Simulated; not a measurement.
# Geometry relaxation, with input and output: C$_{6}$H$_{15}$Al (part 2 of 2)

C$_{6}$H$_{15}$Al, SMILES C[CH2][Al]([CH2]C)[CH2]C; RKS PBE0-D4/def2-TZVP. The geometry: PBE-D4/def2-SVP start.

Geometry of the input (Å):
```
C  1.0737  -2.2457  -1.7030
C  1.4019  -0.8746  -1.0914
Al -0.0215  0.0212  -0.0399
C  -1.8032  -0.8292  0.1518
C  -2.7956  -0.1751  1.1278
C  0.3231  1.7959  0.7771
C  1.7678  2.3217  0.7410
H  1.9197  -2.6740  -2.2833
H  0.8085  -2.9926  -0.9250
H  0.2052  -2.1935  -2.3934
H  2.3044  -0.9434  -0.4386
H  1.7153  -0.1581  -1.8883
H  -2.2424  -0.8710  -0.8752
H  -1.6466  -1.9037  0.4097
H  -2.9921  0.8880  0.8699
H  -3.7817  -0.6882  1.1483
H  -2.4121  -0.1776  2.1709
H  -0.3612  2.5133  0.2602
H  -0.0644  1.7779  1.8236
H  2.4622  1.6614  1.3041
H  1.8663  3.3390  1.1788
H  2.1635  2.3782  -0.2961
```

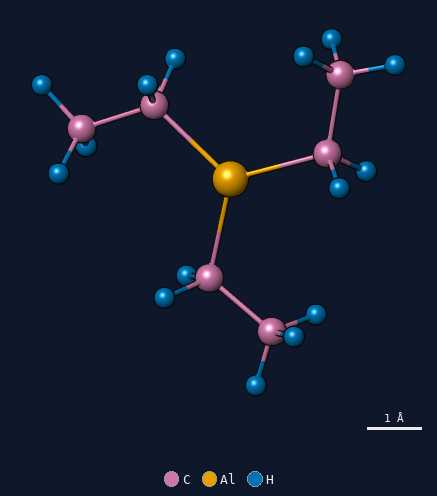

**Figure 1.** The geometry at step 9 of the log (ball-and-stick view, seen at a tilt).

Trajectory as extended XYZ, continued:
```
22
Properties=species:S:1:pos:R:3:forces:R:3 step=3 energy=-13055.83481
C     1.0614   -2.2237   -1.6850    0.0020  -0.0077  -0.0061
C     1.3955   -0.8609   -1.0813   -0.0013   0.0157   0.0094
Al   -0.0214    0.0220   -0.0400    0.0036  -0.0061   0.0108
C    -1.7859   -0.8286    0.1459    0.0141  -0.0019  -0.0089
C    -2.7693   -0.1693    1.1113   -0.0079  -0.0004   0.0015
C     0.3139    1.7800    0.7776   -0.0122  -0.0114  -0.0019
C     1.7503    2.2982    0.7310    0.0042   0.0075   0.0016
H     1.8949   -2.6442   -2.2564    0.0052  -0.0034  -0.0039
H     0.8009   -2.9546   -0.9144   -0.0014  -0.0004   0.0075
H     0.2047   -2.1675   -2.3623   -0.0058   0.0032  -0.0028
H     2.2845   -0.9379   -0.4399    0.0001  -0.0030   0.0019
H     1.7034   -0.1625   -1.8724    0.0031  -0.0007  -0.0092
H    -2.2244   -0.8771   -0.8615   -0.0088  -0.0008  -0.0037
H    -1.6339   -1.8821    0.4166    0.0003  -0.0001   0.0051
H    -2.9609    0.8739    0.8452    0.0013   0.0058  -0.0053
H    -3.7380   -0.6782    1.1344   -0.0079  -0.0028   0.0009
H    -2.3872   -0.1637    2.1360    0.0061  -0.0003   0.0033
H    -0.3585    2.4942    0.2801    0.0003   0.0094  -0.0006
H    -0.0496    1.7554    1.8136    0.0042  -0.0025   0.0025
H     2.4348    1.6407    1.2742    0.0002  -0.0069   0.0017
H     1.8497    3.2959    1.1701    0.0026   0.0072   0.0033
H     2.1260    2.3598   -0.2941   -0.0018  -0.0006  -0.0071
22
Properties=species:S:1:pos:R:3:forces:R:3 step=4 energy=-13055.83496
C     1.0612   -2.2230   -1.6846   -0.0014  -0.0065  -0.0023
C     1.3961   -0.8600   -1.0813    0.0022   0.0090   0.0023
Al   -0.0209    0.0212   -0.0385   -0.0009   0.0021  -0.0037
C    -1.7853   -0.8300    0.1458    0.0038  -0.0026  -0.0076
C    -2.7701   -0.1678    1.1083   -0.0039   0.0028   0.0034
C     0.3139    1.7788    0.7804   -0.0084  -0.0013  -0.0002
C     1.7498    2.2984    0.7298    0.0058   0.0017  -0.0004
H     1.8942   -2.6445   -2.2564    0.0007   0.0000  -0.0002
H     0.8005   -2.9530   -0.9131   -0.0005  -0.0010   0.0015
H     0.2039   -2.1661   -2.3613   -0.0012   0.0006  -0.0004
H     2.2851   -0.9377   -0.4399    0.0019  -0.0015   0.0008
H     1.7043   -0.1625   -1.8731   -0.0002  -0.0004  -0.0003
H    -2.2239   -0.8829   -0.8615    0.0005  -0.0011   0.0013
H    -1.6327   -1.8822    0.4214    0.0000  -0.0024   0.0026
H    -2.9621    0.8742    0.8374   -0.0002   0.0012  -0.0017
H    -3.7386   -0.6775    1.1336   -0.0005  -0.0003  -0.0003
H    -2.3874   -0.1576    2.1329    0.0004   0.0012   0.0009
H    -0.3608    2.4948    0.2881    0.0008  -0.0007   0.0024
H    -0.0447    1.7506    1.8181    0.0008  -0.0005   0.0037
H     2.4366    1.6383    1.2672    0.0013  -0.0011  -0.0007
H     1.8511    3.2945    1.1725   -0.0002   0.0001   0.0005
H     2.1206    2.3639   -0.2970   -0.0008   0.0006  -0.0015
22
Properties=species:S:1:pos:R:3:forces:R:3 step=6 energy=-13055.83539
C     1.0594   -2.2202   -1.6834   -0.0008   0.0114   0.0075
C     1.3987   -0.8571   -1.0802   -0.0010  -0.0192  -0.0095
Al   -0.0185    0.0184   -0.0327   -0.0054   0.0083  -0.0130
C    -1.7807   -0.8381    0.1499   -0.0209   0.0021   0.0087
C    -2.7772   -0.1550    1.0869    0.0136   0.0031  -0.0023
C     0.3172    1.7676    0.8040    0.0101   0.0185   0.0087
C     1.7480    2.3004    0.7200    0.0019  -0.0136  -0.0055
H     1.8901   -2.6434   -2.2575   -0.0038   0.0020   0.0028
H     0.7991   -2.9492   -0.9105    0.0011  -0.0008  -0.0063
H     0.2001   -2.1607   -2.3576    0.0047  -0.0033   0.0019
H     2.2885   -0.9380   -0.4404    0.0021   0.0028  -0.0011
H     1.7067   -0.1606   -1.8731   -0.0026   0.0016   0.0079
H    -2.2115   -0.9221   -0.8589    0.0124  -0.0011   0.0126
H    -1.6241   -1.8812    0.4576   -0.0021   0.0069  -0.0049
H    -2.9752    0.8773    0.7831    0.0000  -0.0155   0.0059
H    -3.7421   -0.6715    1.1219    0.0066   0.0041  -0.0005
H    -2.3998   -0.1109    2.1131   -0.0095   0.0017  -0.0141
H    -0.3784    2.4885    0.3487    0.0100  -0.0201   0.0106
H    -0.0070    1.7141    1.8527    0.0023   0.0026  -0.0153
H     2.4570    1.6307    1.2170   -0.0131   0.0192  -0.0129
H     1.8567    3.2856    1.1855    0.0002  -0.0116  -0.0065
H     2.0836    2.3952   -0.3174   -0.0058   0.0006   0.0253
22
Properties=species:S:1:pos:R:3:forces:R:3 step=7 energy=-13055.83557
C     1.0592   -2.2200   -1.6840   -0.0002   0.0112   0.0067
C     1.3988   -0.8574   -1.0798   -0.0040  -0.0163  -0.0125
Al   -0.0179    0.0176   -0.0312    0.0023  -0.0011   0.0058
C    -1.7788   -0.8410    0.1539   -0.0254   0.0015   0.0031
C    -2.7829   -0.1480    1.0758    0.0171   0.0067  -0.0011
C     0.3218    1.7604    0.8171    0.0030   0.0271   0.0080
C     1.7479    2.3031    0.7151    0.0074  -0.0189  -0.0097
H     1.8897   -2.6426   -2.2588   -0.0032   0.0016   0.0023
H     0.7992   -2.9497   -0.9118    0.0008  -0.0006  -0.0052
H     0.1996   -2.1599   -2.3578    0.0040  -0.0028   0.0013
H     2.2891   -0.9389   -0.4406   -0.0002   0.0037   0.0002
H     1.7065   -0.1603   -1.8722   -0.0006   0.0016   0.0050
H    -2.2039   -0.9421   -0.8557    0.0112  -0.0011   0.0172
H    -1.6200   -1.8791    0.4782   -0.0012   0.0146  -0.0067
H    -2.9848    0.8785    0.7546    0.0016  -0.0216   0.0076
H    -3.7453   -0.6687    1.1146    0.0062   0.0043  -0.0001
H    -2.4103   -0.0855    2.1030   -0.0106   0.0005  -0.0207
H    -0.3862    2.4821    0.3821    0.0169  -0.0234   0.0147
H     0.0158    1.6934    1.8710    0.0059   0.0013  -0.0276
H     2.4700    1.6313    1.1907   -0.0228   0.0262  -0.0173
H     1.8586    3.2829    1.1915    0.0011  -0.0136  -0.0080
H     2.0647    2.4136   -0.3271   -0.0093  -0.0009   0.0370
22
Properties=species:S:1:pos:R:3:forces:R:3 step=9 energy=-13055.83588
C     1.0591   -2.2205   -1.6875    0.0015   0.0017   0.0000
C     1.3983   -0.8613   -1.0773   -0.0053   0.0014   0.0004
Al   -0.0137    0.0115   -0.0207    0.0064  -0.0072   0.0151
C    -1.7755   -0.8448    0.1645   -0.0141  -0.0088  -0.0090
C    -2.7946   -0.1352    1.0559    0.0137   0.0158   0.0060
C     0.3332    1.7461    0.8412   -0.0203   0.0268   0.0121
C     1.7476    2.3102    0.7060    0.0233  -0.0214  -0.0182
H     1.8890   -2.6390   -2.2657    0.0032  -0.0018  -0.0025
H     0.8013   -2.9551   -0.9195   -0.0010  -0.0014   0.0033
H     0.1989   -2.1585   -2.3599   -0.0036   0.0009  -0.0026
H     2.2907   -0.9438   -0.4415    0.0009   0.0000   0.0025
H     1.7024   -0.1589   -1.8663    0.0029   0.0021  -0.0055
H    -2.1858   -0.9738   -0.8480    0.0045   0.0012   0.0192
H    -1.6160   -1.8742    0.5160   -0.0015   0.0185  -0.0050
H    -3.0017    0.8804    0.7047    0.0050  -0.0212   0.0061
H    -3.7529   -0.6624    1.0981   -0.0030  -0.0007   0.0012
H    -2.4347   -0.0412    2.0853   -0.0070  -0.0022  -0.0240
H    -0.3985    2.4638    0.4399    0.0265  -0.0220   0.0156
H     0.0593    1.6583    1.9029    0.0104   0.0008  -0.0356
H     2.4940    1.6403    1.1458   -0.0321   0.0269  -0.0179
H     1.8595    3.2821    1.1976    0.0022  -0.0042  -0.0026
H     2.0308    2.4459   -0.3430   -0.0125  -0.0053   0.0414
22
Properties=species:S:1:pos:R:3:forces:R:3 step=10 energy=-13055.83601
C     1.0590   -2.2203   -1.6891   -0.0008  -0.0037  -0.0006
C     1.3987   -0.8630   -1.0754    0.0000   0.0054   0.0038
Al   -0.0113    0.0079   -0.0146    0.0018   0.0003   0.0002
C    -1.7746   -0.8460    0.1679   -0.0058  -0.0169  -0.0137
C    -2.7974   -0.1319    1.0504    0.0062   0.0210   0.0129
C     0.3365    1.7421    0.8476   -0.0296   0.0218   0.0154
C     1.7466    2.3126    0.7032    0.0321  -0.0174  -0.0190
H     1.8884   -2.6376   -2.2691    0.0019  -0.0004  -0.0012
H     0.8015   -2.9570   -0.9229   -0.0007  -0.0012   0.0017
H     0.1983   -2.1562   -2.3607   -0.0024   0.0007  -0.0014
H     2.2920   -0.9472   -0.4408    0.0009  -0.0012   0.0008
H     1.7020   -0.1584   -1.8627    0.0011   0.0014  -0.0022
H    -2.1805   -0.9814   -0.8455    0.0065   0.0016   0.0162
H    -1.6164   -1.8732    0.5262   -0.0013   0.0130  -0.0039
H    -3.0046    0.8808    0.6912    0.0033  -0.0166   0.0058
H    -3.7554   -0.6598    1.0933   -0.0015  -0.0012  -0.0001
H    -2.4411   -0.0300    2.0801   -0.0068  -0.0013  -0.0184
H    -0.4016    2.4578    0.4549    0.0215  -0.0209   0.0125
H     0.0718    1.6499    1.9110    0.0068   0.0014  -0.0260
H     2.4991    1.6439    1.1335   -0.0234   0.0214  -0.0138
H     1.8594    3.2828    1.1977   -0.0012  -0.0028  -0.0008
H     2.0202    2.4539   -0.3474   -0.0084  -0.0043   0.0320
22
Properties=species:S:1:pos:R:3:forces:R:3 step=12 energy=-13055.83619
C     1.0571   -2.2178   -1.6925   -0.0002  -0.0025  -0.0011
C     1.4013   -0.8655   -1.0700    0.0019   0.0033  -0.0020
Al   -0.0082    0.0033   -0.0067    0.0017   0.0006  -0.0022
C    -1.7715   -0.8509    0.1744    0.0019  -0.0019  -0.0045
C    -2.8020   -0.1233    1.0365   -0.0041   0.0014   0.0029
C     0.3414    1.7332    0.8633   -0.0062   0.0006   0.0002
C     1.7435    2.3168    0.6948    0.0033   0.0018   0.0003
H     1.8858   -2.6348   -2.2739   -0.0013   0.0005   0.0009
H     0.7955   -2.9581   -0.9309    0.0002   0.0012  -0.0013
H     0.1975   -2.1462   -2.3650    0.0016   0.0000   0.0011
H     2.2933   -0.9573   -0.4344   -0.0016  -0.0004  -0.0004
H     1.7087   -0.1572   -1.8527   -0.0009  -0.0028   0.0028
H    -2.1691   -1.0062   -0.8388    0.0004   0.0006   0.0035
H    -1.6132   -1.8705    0.5529   -0.0006   0.0012   0.0009
H    -3.0112    0.8805    0.6558    0.0007  -0.0017  -0.0002
H    -3.7584   -0.6541    1.0847    0.0018   0.0005  -0.0005
H    -2.4524    0.0010    2.0655    0.0002  -0.0003  -0.0016
H    -0.4108    2.4457    0.4955    0.0030  -0.0009   0.0012
H     0.1014    1.6264    1.9305    0.0016   0.0009   0.0000
H     2.5100    1.6496    1.0992   -0.0009  -0.0004  -0.0004
H     1.8596    3.2815    1.1992   -0.0010  -0.0013  -0.0004
H     1.9922    2.4737   -0.3587   -0.0014  -0.0005   0.0006
22
Properties=species:S:1:pos:R:3:forces:R:3 step=13 energy=-13055.83622
C     1.0559   -2.2165   -1.6950   -0.0008   0.0011   0.0012
C     1.4028   -0.8672   -1.0671    0.0002   0.0000  -0.0025
Al   -0.0063    0.0014   -0.0032   -0.0025  -0.0013   0.0017
C    -1.7693   -0.8536    0.1785   -0.0006   0.0009   0.0004
C    -2.8049   -0.1181    1.0282    0.0002  -0.0004  -0.0003
C     0.3442    1.7282    0.8728    0.0005  -0.0005  -0.0002
C     1.7414    2.3194    0.6899   -0.0003   0.0013   0.0010
H     1.8846   -2.6340   -2.2759    0.0002   0.0003   0.0003
H     0.7903   -2.9585   -0.9366   -0.0002   0.0003  -0.0004
H     0.1981   -2.1400   -2.3692    0.0005   0.0001   0.0001
H     2.2930   -0.9641   -0.4300    0.0000   0.0000   0.0008
H     1.7140   -0.1572   -1.8466    0.0004  -0.0006   0.0003
H    -2.1624   -1.0220   -0.8342   -0.0003  -0.0001   0.0017
H    -1.6102   -1.8682    0.5703   -0.0006   0.0017  -0.0004
H    -3.0161    0.8799    0.6337    0.0009  -0.0024   0.0008
H    -3.7596   -0.6514    1.0801    0.0008   0.0004   0.0000
H    -2.4589    0.0206    2.0565   -0.0002  -0.0001  -0.0025
H    -0.4162    2.4397    0.5205    0.0025  -0.0014   0.0010
H     0.1194    1.6124    1.9425    0.0012   0.0006  -0.0039
H     2.5163    1.6521    1.0781   -0.0025   0.0019  -0.0018
H     1.8599    3.2804    1.2009    0.0012  -0.0012  -0.0010
H     1.9747    2.4864   -0.3656   -0.0009  -0.0007   0.0037
22
Properties=species:S:1:pos:R:3:forces:R:3 step=15 energy=-13055.83623
C     1.0545   -2.2142   -1.6978    0.0005  -0.0003  -0.0009
C     1.4040   -0.8685   -1.0637   -0.0008  -0.0005  -0.0014
Al   -0.0055   -0.0006    0.0001    0.0015   0.0014  -0.0006
C    -1.7679   -0.8565    0.1827   -0.0009  -0.0006   0.0006
C    -2.8078   -0.1146    1.0214   -0.0004   0.0007   0.0001
C     0.3472    1.7240    0.8796    0.0001   0.0018   0.0022
C     1.7401    2.3220    0.6852    0.0000  -0.0010  -0.0010
H     1.8844   -2.6331   -2.2762   -0.0009  -0.0003   0.0003
H     0.7821   -2.9577   -0.9433    0.0001   0.0007  -0.0010
H     0.2003   -2.1318   -2.3760    0.0014   0.0000   0.0007
H     2.2913   -0.9714   -0.4233   -0.0001   0.0003   0.0001
H     1.7211   -0.1568   -1.8391   -0.0007  -0.0012   0.0018
H    -2.1575   -1.0370   -0.8292    0.0013   0.0003   0.0018
H    -1.6078   -1.8664    0.5862   -0.0001   0.0016  -0.0011
H    -3.0215    0.8780    0.6146    0.0002  -0.0026   0.0013
H    -3.7608   -0.6506    1.0775    0.0014   0.0014   0.0004
H    -2.4643    0.0375    2.0487   -0.0012  -0.0002  -0.0021
H    -0.4197    2.4346    0.5403    0.0012  -0.0016   0.0009
H     0.1352    1.6010    1.9512   -0.0001   0.0008  -0.0031
H     2.5219    1.6544    1.0587   -0.0019   0.0021  -0.0011
H     1.8612    3.2793    1.2025    0.0000  -0.0024  -0.0014
H     1.9602    2.4983   -0.3716   -0.0006  -0.0004   0.0035
```

Key numbers:

- outcome: converged
- total energy: −13055.8363 eV
- mean-field energy: −13055.4566 eV
- dispersion energy: −0.3796 eV
- SCF solution under orbital rotations: stable
- largest force (length of the vector) at the end: 0.004 eV/Å
- dipole moment: 0.00 D
- hardware: 2 CPU threads and a GPU, shared host
- wall time: 21 s (CPU time 29 s)
- peak memory: 0.97 GiB
